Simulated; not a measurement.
# La chain started as a zigzag, moments started antiparallel: period, moment and channels by functional

Wanted: the relaxed geometry and the open channels of the La chain started as a zigzag, moments started antiparallel, by several methods.

Program: an electronic-structure code. Level of theory: DFT PBE, plane waves, PAW; relaxation of a chain's period, in the first sound run; inputs show where later runs differ. Results are calculated unless marked as measured.

## (1) The structure

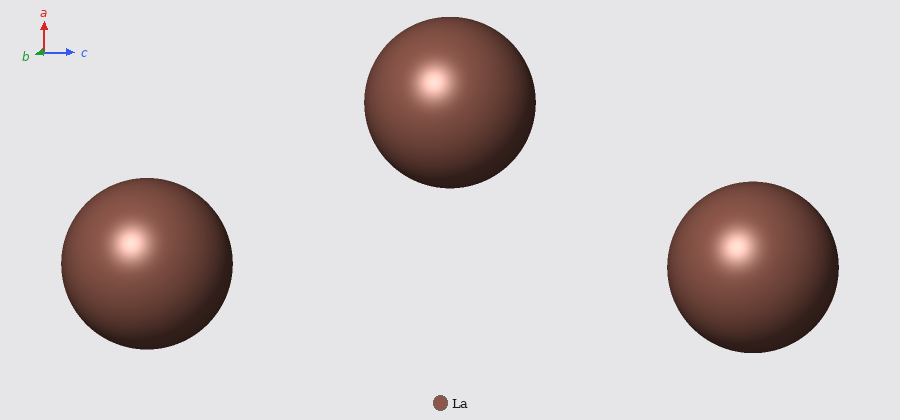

The cell as given, from the side, with the c axis across the page (lanthanum brown). Some periodic images of atoms are drawn too.

The cell holds 2 atoms: 2 La. Its edges and angles: a = 9.000 Å, b = 7.500 Å, c = 6.945 Å, α = 90.0°, β = 90.0°, γ = 90.0°. Vacuum lies along a and b. The structure's axis is c.

## (2) Relaxing the period, level PBE, functional PBE

Band widths follow the bond lengths, so the chain is relaxed first. The atoms and the third cell vector are free; the box across stays fixed as vacuum. Moments are seeded so that a magnetic state can form if it lies lower. A Fermi-Dirac smearing is set since the result may be a metal. The pressure printed is a third of the stress's trace over the whole box, vacuum included; only the stress along the axis is relaxed.

The input, input.yaml:

```yaml
crystal:
  lattice:
    - [9.0, 0.0, 0.0]
    - [0.0, 7.5, 0.0]
    - [0.0, 0.0, 6.9452657654]
  atoms:
    - { symbol: La, position: [0.397420464, 0.5, 0.0], spin: 1.0 }
    - { symbol: La, position: [0.602579536, 0.5, 0.5], spin: -1.0 }
magnetization:
  spin_polarized: true
kpoints:
  mp_grid: { grid: [1, 1, 12] }
scf:
  occupations: { method: fermi_dirac, width: 0.05 }
hamiltonian:
  xc: pbe
relax:
  cell: { fix: [a, b, alpha, beta, gamma] }
  max_steps: 60
```

The run is started by

```bash
$ dft run input.yaml --threads 4 --pin off --max-ram 8192MiB --backend cpu --events-out ev --progress --plain --runs-dir out
```

Numbers of over 12 decimals in the logs are rounded to 6 here.

What it wrote:

```text
Engine: dft, x86_64-unknown-linux-gnu
Pseudopotentials: kind: paw
Pseudopotential: La, paw, valence charge 11, recommended cutoff 420 eV (normal), La.paw
Functional definition: PBE
  parameter kappa = 0.804
  parameter beta = 0.066725
  exchange = pbe_x(kappa = kappa, mu = beta*pi^2/3)
  correlation = pbe_c(beta = beta)
Crystal: 2 atoms, lattice volume = 468.805 Å³
Basis set: ecut = 420 eV, 9177 PW (Γ), exchange–correlation on 128×108×96 points (8 copies of the dense FFT grid, shifted against one another)
Bands: 16, of which v1, the nominal top of the filled ones, is band 11 counted from 1 (10 counted from 0)
Symmetry: 4 space group operations
Space group: Pmm2 (ITA 25), of the structure as read, at distance tolerance 7.8e-5 Å
Magnetic group: BNS 51.293 (UNI 391), of the structure as read, at distance tolerance 7.8e-5 Å
k-points: 7 of 12
Non-local potential: La, projectors of the file, l = 0: 3, l = 1: 2, l = 2: 2, l = 3: 3
PAW form: soft (Blöchl's): semilocal exchange-correlation on the pseudo side does not see the compensation charge
PAW one-centre angular grid: La, 590 points (default); XC on 64 Gauss nodes
Initial density: superposition of atomic densities (neutral atoms: chi_scale 0, normalization atom)
Starting moments: Σ|m| = 2 μB on 2 of 2 sites
Starting magnetic order: antiferromagnet; an inversion exchanges its spin sublattices: spin-degenerate at every k-point
Initial wavefunctions: pseudopotential atomic-orbital guess
Functional: x = pbe(κ = 0.804, μ = 0.219515), c = pbe(β = 0.066725)
SCF iter   1: F=—  HF=-12495.001452 eV  |F-HF|=—  |Δ(HF+E_count)|=         —  Δρ=1.15e-2 (↑1.14e-2 ↓1.15e-2)  dr2=6.81e0  dr2_m=6.08e-2  M=0.000 μB ∫|m|=1.278 μB  β_m=0.30  ethr=3.10e-3  ⟨swp⟩=5.4  Hψ=2640  notcnv=0
Mixer restart at iter 1: flushing history
automatic band count: the SCF goes on with 21 bands, as 16 were too few: the levels above may hold too much charge
preconditioner: auto → LDOS  [metal: Δε(μ)=0.024 eV  Ē_g=0.743 eV  σ=0.050 eV  W_gap=0.12  n_scr=32 (ndim 8)  ℏωp=4.2 eV  f_vac=0.389  D(μ)=27.56/eV (n_scr^D=272)]
spin=Collinear: LDOS preconditioning applied to the charge; magnetization (m = ρ↑ − ρ↓) channel mixes plain (no charge-response kernel on spin).
SCF iter   2: F=—  HF=-12494.506159 eV  |F-HF|=—  |Δ(HF+E_count)|=   4.95e-1  Δρ=6.33e-3 (↑6.33e-3 ↓6.33e-3)  dr2=2.95e0  dr2_m=2.04e-2  M=-0.000 μB ∫|m|=1.098 μB  β_m=0.52  ethr=3.10e-3  ⟨swp⟩=2.0  Hψ=621  notcnv=0
SCF iter   3: F=—  HF=-12494.250717 eV  |F-HF|=—  |Δ(HF+E_count)|=   2.55e-1  Δρ=8.89e-3 (↑8.89e-3 ↓8.71e-3)  dr2=1.83e0  dr2_m=4.33e-2  M=0.006 μB ∫|m|=1.096 μB  β_m=0.46  ethr=3.10e-3  ⟨swp⟩=5.3  Hψ=2684  notcnv=0
automatic band count: the SCF goes on with 31 bands, as 21 were too few: the levels above may hold too much charge
SCF iter   4: F=—  HF=-12494.157121 eV  |F-HF|=—  |Δ(HF+E_count)|=   9.36e-2  Δρ=2.92e-3 (↑2.91e-3 ↓2.92e-3)  dr2=1.14e-1  dr2_m=2.24e-2  M=0.002 μB ∫|m|=0.658 μB  β_m=0.46  ethr=3.10e-3  ⟨swp⟩=2.0  Hψ=612  notcnv=0
SCF iter   5: F=—  HF=-12494.201350 eV  |F-HF|=—  |Δ(HF+E_count)|=         —  Δρ=1.97e-3 (↑1.97e-3 ↓1.93e-3)  dr2=2.91e-2  dr2_m=8.71e-3  M=0.005 μB ∫|m|=0.568 μB  β_m=0.46  ethr=5.18e-4  ⟨swp⟩=2.3  Hψ=758  notcnv=0
Mixer restart at iter 5: flushing history
SCF iter   6: F=—  HF=-12494.250132 eV  |F-HF|=—  |Δ(HF+E_count)|=   4.88e-2  Δρ=1.30e-3 (↑1.30e-3 ↓1.30e-3)  dr2=4.03e-2  dr2_m=1.50e-3  M=0.015 μB ∫|m|=0.588 μB  β_m=0.50  ethr=1.32e-4  ⟨swp⟩=2.0  Hψ=756  notcnv=0
SCF iter   7: F=—  HF=-12494.274569 eV  |F-HF|=—  |Δ(HF+E_count)|=   2.44e-2  Δρ=1.12e-3 (↑1.12e-3 ↓1.09e-3)  dr2=1.53e-2  dr2_m=2.61e-3  M=0.031 μB ∫|m|=0.559 μB  β_m=0.49  ethr=1.32e-4  ⟨swp⟩=2.6  Hψ=644  notcnv=0
SCF iter   8: F=—  HF=-12494.292895 eV  |F-HF|=—  |Δ(HF+E_count)|=   1.83e-2  Δρ=5.85e-4 (↑5.85e-4 ↓4.83e-4)  dr2=4.76e-3  dr2_m=7.77e-4  M=0.148 μB ∫|m|=0.627 μB  β_m=0.66  ethr=6.98e-5  ⟨swp⟩=2.0  Hψ=756  notcnv=0
SCF iter   9: F=—  HF=-12494.307922 eV  |F-HF|=—  |Δ(HF+E_count)|=   1.50e-2  Δρ=1.44e-3 (↑1.44e-3 ↓1.36e-3)  dr2=3.43e-3  dr2_m=8.17e-3  M=0.692 μB ∫|m|=0.979 μB  β_m=0.83  ethr=2.16e-5  ⟨swp⟩=3.0  Hψ=868  notcnv=0  recentre
SCF iter  10: F=—  HF=-12494.315055 eV  |F-HF|=—  |Δ(HF+E_count)|=   7.13e-3  Δρ=1.84e-3 (↑1.84e-3 ↓1.72e-3)  dr2=5.03e-3  dr2_m=1.33e-2  M=0.915 μB ∫|m|=1.134 μB  β_m=0.86  ethr=1.56e-5  ⟨swp⟩=1.0  Hψ=434  notcnv=0
SCF iter  11: F=—  HF=-12494.313360 eV  |F-HF|=—  |Δ(HF+E_count)|=   1.70e-3  Δρ=1.62e-3 (↑1.62e-3 ↓1.54e-3)  dr2=3.01e-3  dr2_m=1.05e-2  M=0.803 μB ∫|m|=1.101 μB  β_m=0.93  ethr=1.56e-5  ⟨swp⟩=1.0  Hψ=434  notcnv=0
SCF iter  12: F=—  HF=-12494.335041 eV  |F-HF|=—  |Δ(HF+E_count)|=   2.17e-2  Δρ=2.44e-3 (↑2.44e-3 ↓2.24e-3)  dr2=2.31e-2  dr2_m=2.15e-2  M=1.242 μB ∫|m|=1.447 μB  β_m=0.24  ethr=1.37e-5  ⟨swp⟩=2.5  Hψ=828  notcnv=0  recentre
SCF iter  13: F=—  HF=-12494.306567 eV  |F-HF|=—  |Δ(HF+E_count)|=   2.85e-2  Δρ=8.74e-4 (↑8.74e-4 ↓8.62e-4)  dr2=1.04e-3  dr2_m=3.14e-3  M=0.361 μB ∫|m|=0.938 μB  β_m=0.51  ethr=1.37e-5  ⟨swp⟩=2.0  Hψ=812  notcnv=0
SCF iter  14: F=-12494.316361 eV  HF=-12494.315179 eV  |F-HF|=1.18e-3  |Δ(HF+E_count)|=   8.61e-3  Δρ=6.43e-4 (↑5.78e-4 ↓6.43e-4)  dr2=4.43e-3  dr2_m=1.21e-3  M=0.053 μB ∫|m|=1.132 μB  β_m=0.35  ethr=4.72e-6  ⟨swp⟩=3.0  Hψ=918  notcnv=0
SCF iter  15: F=-12494.325177 eV  HF=-12494.324904 eV  |F-HF|=2.74e-4  |Δ(HF+E_count)|=   9.72e-3  Δρ=8.94e-4 (↑8.67e-4 ↓8.94e-4)  dr2=7.32e-3  dr2_m=2.68e-3  M=0.155 μB ∫|m|=1.399 μB  β_m=0.73  ethr=4.72e-6  ⟨swp⟩=3.1  Hψ=899  notcnv=0
SCF iter  16: F=-12494.334191 eV  HF=-12494.328944 eV  |F-HF|=5.25e-3  |Δ(HF+E_count)|=   4.04e-3  Δρ=1.20e-3 (↑1.10e-3 ↓1.20e-3)  dr2=4.03e-3  dr2_m=4.92e-3  M=0.320 μB ∫|m|=1.417 μB  β_m=0.87  ethr=4.72e-6  ⟨swp⟩=2.0  Hψ=872  notcnv=0
SCF iter  17: F=-12494.356220 eV  HF=-12494.346730 eV  |F-HF|=9.49e-3  |Δ(HF+E_count)|=   1.78e-2  Δρ=1.73e-3 (↑1.73e-3 ↓1.36e-3)  dr2=6.69e-3  dr2_m=9.46e-3  M=0.612 μB ∫|m|=1.757 μB  β_m=0.93  ethr=4.72e-6  ⟨swp⟩=3.1  Hψ=917  notcnv=0
SCF iter  18: F=-12494.351774 eV  HF=-12494.340664 eV  |F-HF|=1.11e-2  |Δ(HF+E_count)|=   6.07e-3  Δρ=1.48e-3 (↑1.48e-3 ↓1.44e-3)  dr2=1.56e-3  dr2_m=8.81e-3  M=0.459 μB ∫|m|=1.772 μB  β_m=0.89  ethr=4.72e-6  ⟨swp⟩=2.0  Hψ=855  notcnv=0
SCF iter  19: F=-12494.343817 eV  HF=-12494.333412 eV  |F-HF|=1.04e-2  |Δ(HF+E_count)|=   7.25e-3  Δρ=1.25e-3 (↑1.21e-3 ↓1.25e-3)  dr2=2.16e-4  dr2_m=6.48e-3  M=0.359 μB ∫|m|=1.458 μB  β_m=0.96  ethr=4.72e-6  ⟨swp⟩=3.1  Hψ=978  notcnv=0  recentre
[...]
relax step   4: F+E_penalty+E_count = -12495.58519605 eV  Δ(F+E_penalty+E_count) = -2.661e-1 eV  max|allowed force component| = 5.309e-1 eV/Å  Δτ_max = 0.1950 Å  P = -0.807 GPa  Ω = 413.948 Å³  energy of the carried Pulay correction = +1.817e-4 eV  fix = [a, b, alpha, beta, gamma]  reactions: a -0.424, b -0.498 GPa  (28 SCF iters, dr2 threshold 2.00e-7 eV, accepted)
[...]
relax step   5: F+E_penalty+E_count = -12495.82926396 eV  Δ(F+E_penalty+E_count) = -2.441e-1 eV  max|allowed force component| = 1.549e-1 eV/Å  Δτ_max = 0.1950 Å  P = -0.468 GPa  Ω = 399.976 Å³  energy of the carried Pulay correction = +2.317e-4 eV  fix = [a, b, alpha, beta, gamma]  reactions: a -0.237, b -0.558 GPa  (13 SCF iters, dr2 threshold 2.00e-7 eV, accepted)
[...]
relax step   6: F+E_penalty+E_count = -12495.84373033 eV  Δ(F+E_penalty+E_count) = -1.447e-2 eV  max|allowed force component| = 1.348e-1 eV/Å  Δτ_max = 0.0549 Å  P = -0.139 GPa  Ω = 386.983 Å³  energy of the carried Pulay correction = +2.796e-4 eV  fix = [a, b, alpha, beta, gamma]  reactions: a -0.184, b -0.584 GPa  (10 SCF iters, dr2 threshold 2.00e-7 eV, accepted)
[...]
relax step   7: F+E_penalty+E_count = -12495.85187945 eV  Δ(F+E_penalty+E_count) = -8.149e-3 eV  max|allowed force component| = 1.608e-2 eV/Å  Δτ_max = 0.0393 Å  P = -0.267 GPa  Ω = 390.385 Å³  energy of the carried Pulay correction = +2.670e-4 eV  fix = [a, b, alpha, beta, gamma]  reactions: a -0.210, b -0.571 GPa  (12 SCF iters, dr2 threshold 2.00e-7 eV, accepted)
[...]
relax step   8: F+E_penalty+E_count = -12495.85196633 eV  Δ(F+E_penalty+E_count) = -8.688e-5 eV  max|allowed force component| = 1.393e-3 eV/Å  Δτ_max = 0.0064 Å  P = -0.261 GPa  Ω = 390.489 Å³  energy of the carried Pulay correction = +2.666e-4 eV  fix = [a, b, alpha, beta, gamma]  reactions: a -0.206, b -0.572 GPa  (9 SCF iters, dr2 threshold 1.62e-8 eV, accepted)
Basis set: ecut = 420 eV, 7625 PW (Γ), exchange–correlation on 128×108×80 points (8 copies of the dense FFT grid, shifted against one another)
Initial wavefunctions: pseudopotential atomic-orbital guess (no wavefunctions were taken with the density)
iter 1 solved again at ethr=4.59e-7 eV; its pass at ethr=3.10e-3 eV (dr2=1.01e-4 eV) is discarded
SCF iter   1: F=—  HF=-12495.851424 eV  |F-HF|=—  |Δ(HF+E_count)|=         —  Δρ=1.98e-5 (↑1.98e-5 ↓1.98e-5)  dr2=7.87e-7  dr2_m=1.81e-11  M=-0.000 μB ∫|m|=0.000 μB  β_m=0.65  ethr=4.59e-7  ⟨swp⟩=3.4  Hψ=2956  notcnv=0
preconditioner: auto → LDOS  [metal: Δε(μ)=0.066 eV  Ē_g=1.988 eV  σ=0.050 eV  W_gap=0.31  n_scr=10 (ndim 8)  ℏωp=4.6 eV  f_vac=0.465  D(μ)=4.50/eV (n_scr^D=20)]
spin=Collinear: LDOS preconditioning applied to the charge; magnetization (m = ρ↑ − ρ↓) channel mixes plain (no charge-response kernel on spin).
SCF iter   2: F=—  HF=-12495.851388 eV  |F-HF|=—  |Δ(HF+E_count)|=   3.59e-5  Δρ=7.14e-6 (↑7.14e-6 ↓7.14e-6)  dr2=1.87e-7  dr2_m=1.17e-11  M=-0.000 μB ∫|m|=0.000 μB  β_m=0.57  ethr=3.58e-9  ⟨swp⟩=2.1  Hψ=576  notcnv=0
SCF iter   3: F=—  HF=-12495.851389 eV  |F-HF|=—  |Δ(HF+E_count)|=   5.99e-7  Δρ=1.87e-6 (↑1.87e-6 ↓1.87e-6)  dr2=2.25e-8  dr2_m=7.17e-12  M=-0.000 μB ∫|m|=0.000 μB  β_m=0.70  ethr=8.48e-10  ⟨swp⟩=2.6  Hψ=592  notcnv=0
SCF iter   4: F=—  HF=-12495.851389 eV  |F-HF|=—  |Δ(HF+E_count)|=   4.91e-8  Δρ=2.35e-7 (↑2.35e-7 ↓2.34e-7)  dr2=7.32e-10  dr2_m=3.59e-12  M=0.000 μB ∫|m|=0.000 μB  β_m=0.74  ethr=1.02e-10  ⟨swp⟩=2.4  Hψ=570  notcnv=0
SCF iter   5: F=—  HF=-12495.851389 eV  |F-HF|=—  |Δ(HF+E_count)|=   8.16e-9  Δρ=9.61e-8 (↑9.43e-8 ↓9.61e-8)  dr2=1.45e-10  dr2_m=2.14e-12  M=0.000 μB ∫|m|=0.000 μB  β_m=0.78  ethr=3.33e-12  ⟨swp⟩=2.0  Hψ=586  notcnv=0
SCF iter   6: F=—  HF=-12495.851389 eV  |F-HF|=—  |Δ(HF+E_count)|=  1.73e-10  Δρ=3.60e-8 (↑3.60e-8 ↓3.35e-8)  dr2=2.50e-11  dr2_m=1.07e-12  M=0.000 μB ∫|m|=0.000 μB  β_m=0.83  ethr=1.00e-12  ⟨swp⟩=3.0  Hψ=637  notcnv=0
SCF iter   7: F=-12495.851389 eV  HF=-12495.851389 eV  |F-HF|=3.64e-12  |Δ(HF+E_count)|=  3.27e-11  Δρ=1.92e-8 (↑1.52e-8 ↓1.92e-8)  dr2=5.36e-12  dr2_m=4.90e-13  M=0.000 μB ∫|m|=0.000 μB  ethr=1.00e-12  ⟨swp⟩=4.7  Hψ=1420  notcnv=0
the starting moments were not kept: the SCF closed with an absolute magnetisation of 1.1e-5 μB, where they sum to 2 μB in size (2 sites). That is at most 0.1 of that sum. Measured as dr2_m measures the in/out step, that magnetisation stands 2.9e-12 eV from none, at or under the dr2_threshold of 2.0e-11 eV: it is no larger than a step whose dr2_m would equal this threshold.
SCF 9 converged in 7 iterations: F = -12495.851389 eV  dr2 = 5.36e-12
relax step   9: F+E_penalty+E_count = -12495.85138859 eV  Δ(F+E_penalty+E_count) = +5.777e-4 eV  max|allowed force component| = 1.488e-3 eV/Å  Δτ_max = 0.0000 Å  P = -0.260 GPa  Ω = 390.489 Å³  fix = [a, b, alpha, beta, gamma]  reactions: a -0.205, b -0.571 GPa  stress off target by 4.47e-3 GPa on what of the cell is left free  SCF on the basis re-selected at this cell (its energy is not comparable with the rows above)  (7 SCF iters)
basis re-selected at this cell: Δ(F+E_penalty+E_count) = +5.777e-4 eV, ΔP = +0.001 GPa vs the last step (what re-selecting the basis moved, of the pressure what is left beyond the Pulay correction that the steps carried, after the strain that the cell walked since its last selection, with what the two solves' SCF thresholds leave and, on support functions, any second-order correction that the steps lacked; it is no measure of the basis error at this ecutwfc). The dense FFT grid was sized anew with the basis: this SCF ran on 64×54×40 points, the steps before it on 64×54×48, so part of this shift can come from that change (see relax.cell in the input reference). [rest of the remark cut]
SCF converged after 7 iterations
Magnetization: 0.0000 μB (11.0000 up, 11.0000 down)
Absolute magnetization: 0.0000 μB (∫|ρ↑−ρ↓|, with the PAW one-centre terms)
Spin contamination: 0.0000 ħ² per cell (⟨S²⟩ above its minimum at these occupations)
Per-site moments (μB) at R_I (Å): [(1.9484413036739137e-7, 1.208713), (-1.9175428682693615e-7, 1.208713)]
Free energy (F): -12495.851389 eV
Harris-Foulkes:  -12495.851389 eV  (|F-HF|=3.64e-12)
Internal energy: -12495.814885 eV  (E = F + TS)
E sigma→0 (E₀):  -12495.833137 eV
Entropy (-TS):   -0.036503 eV (-18.252 meV/atom)
Fermi energy:    -0.281832 eV
--- Per-component energies (eV) ---
  E_band       = -345.918037
  E_kinetic    = 388.764494
  E_local      = -2501.919848  (includes V_loc(G=0)·N_el)
  E_nonlocal   = 190.231094
  E_hartree    = 996.990373
  E_xc         = -275.870069
  E_vxc        = -291.401584  (∫ρ·V_xc dr)
  E_paw        = -10832.294195  (= ΣΔE_a)
  E_vpaw       = -125.573033  (= ΣTr[D̂ρ^β])
  E_aug_tail   = -0.000000  (compensation charges beyond the density's cutoff)
  E_ewald      = -461.716735
  E_smearing   = -0.036503  (= −TS)
  E_closure    = 0.000000  (closes the sum)
  Σ components = -12495.851389   (vs F -12495.851389, Δ=0.00e0)
--- Forces (eV/Å), atoms counted from 1 ---
  atom   1  La    -0.00148711     0.00000000     0.00000000
  atom   2  La     0.00148843     0.00000000     0.00000000
  max |Σ_I F_I| component: 1.32e-6 eV/Å
--- Stress (GPa, compression-positive) ---
       -0.205231       0.000000       0.000000
        0.000000      -0.571020       0.000000
        0.000000       0.000000      -0.004469
  P = ⅓ Tr σ = -0.2602 GPa (-2.602 kbar)
--- Relaxed structure (8 steps of the walk, 8 accepted, 1 SCFs on fresh bases) ---
  F+E_penalty+E_count = -12495.85138859 eV   max|allowed force component| = 1.488e-3 eV/Å   (the final SCF, on the basis selected at the relaxed cell)
  cell:  # Å, volume = 390.4893 Å³
    - [9.0, 0.0, 0.0]
    - [0.0, 7.5, 0.0]
    - [0.0, 0.0, 5.785027]
  atoms:
    - { symbol: La, position: [0.473971, 0.5, 0.0] }
    - { symbol: La, position: [0.526029, 0.5, 0.5] }
```

Run time: 3.7 min. Hardware: 4 threads of Intel Xeon Platinum 8375C at 2.90GHz (Ice Lake), shared host; peak memory 0.92 GiB; 8.5 min of CPU time.

Relaxation path:

```
step  energy less that of the first step (eV)  largest force component (eV/Å)  pressure (GPa)  volume (Å³)
   1                                   0.0000                          0.6244           -1.01       468.81
   2                                  -0.2489                          0.5659           -0.95       455.22
   3                                  -0.6357                          0.3710           -0.74       434.30
   4                                  -0.9018                          0.5309           -0.81       413.95
   5                                  -1.1459                          0.1549           -0.47       399.98
   6                                  -1.1603                          0.1348           -0.14       386.98
   7                                  -1.1685                          0.0161           -0.27       390.38
   8                                  -1.1686                          0.0014           -0.26       390.49
  9*                                  -1.1680                          0.0015           -0.26       390.49
```

Relaxation steps marked * repeat the geometry before them on a plane-wave basis chosen anew for their cell, so energy and pressure can jump there.

Forces are held to the 4 operations that the run works with; a distortion that breaks them can't arise in this run.

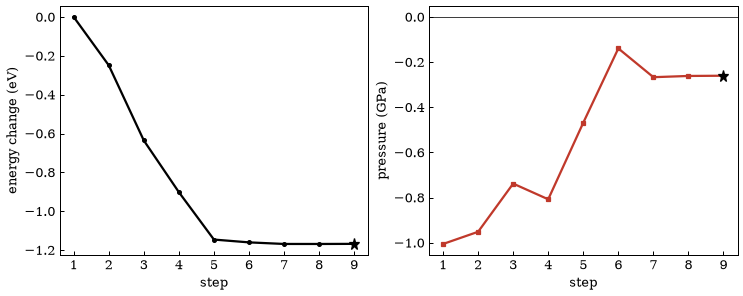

Energy and pressure along the relaxation. Stars mark steps on a basis chosen anew.

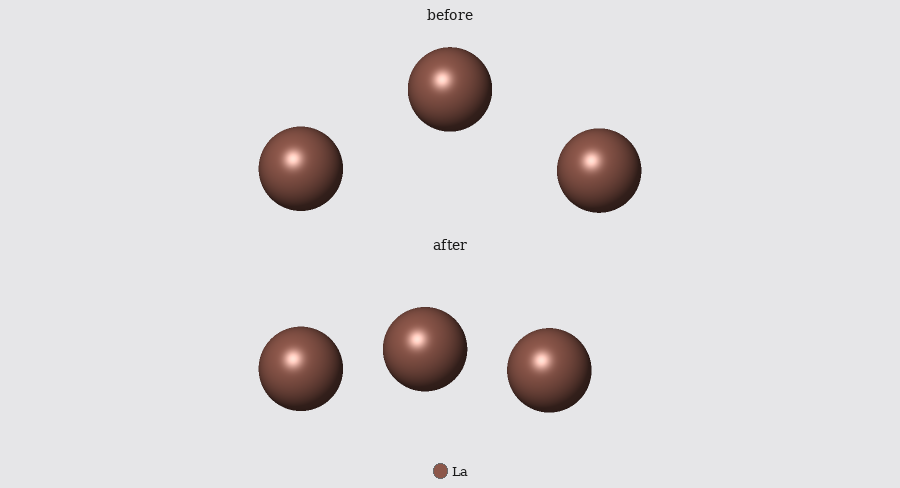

Before and after, at one scale.

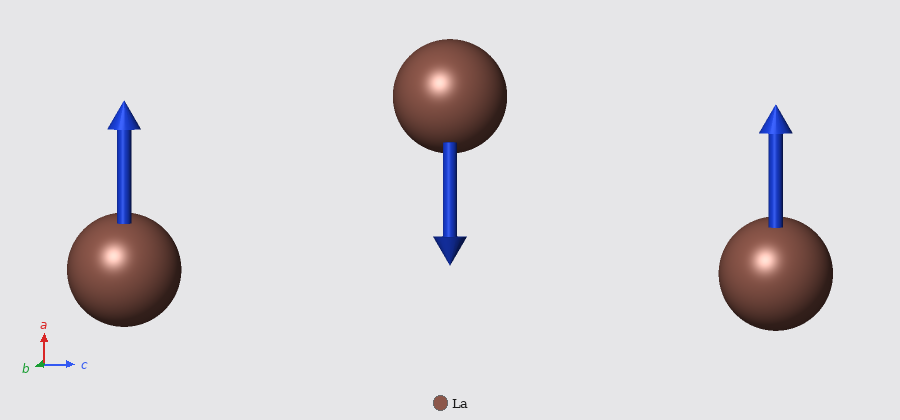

Displacements in the relaxation, exaggerated, measured against the changing cell; the longest in the cell stands for 0.69 Å. Some periodic images of atoms are drawn too.

```
cell as run  before  after   change
      c (Å)   6.945  5.785  -16.7 %
```

The atoms that moved most (Å, along periodic axes as changes of fractional coordinates times the final cell, across vacuum about the mean position):

```
atom      dx     dy     dz  length
 La1   0.689  0.000  0.000   0.689
 La2  -0.689  0.000  0.000   0.689
```

The relaxed structure:

```cif
data_structure
_symmetry_space_group_name_H-M 'P 1'
_symmetry_Int_Tables_number 1
_cell_length_a 9.0000
_cell_length_b 7.5000
_cell_length_c 5.7850
_cell_angle_alpha 90.000
_cell_angle_beta 90.000
_cell_angle_gamma 90.000
_cell_volume 390.49
loop_
_atom_site_label
_atom_site_type_symbol
_atom_site_fract_x
_atom_site_fract_y
_atom_site_fract_z
_atom_site_occupancy
La1 La 0.47397 0.50000 0.00000 1
La2 La 0.52603 0.50000 0.50000 1
```

This step gave:

```yaml
energy_at_zero_smearing: -12495.8331 eV
cell_length_along_the_wire: 5.785 Å
```

The cell's length comes to 5.785 Å with no moment. That is -17 % against the start, more than a small adjustment.

(Part 1 of 4 ends here.)

[Logs are printed without paths, hosts, clocks, repeated set-up lines and the standing remarks that a program may print on its own settings, such as how far it seeks lower states.]

[Hosts, paths, dates, database ids (printed as entryN), source tags and the programs' standing remarks are cut or masked in the printed files.]
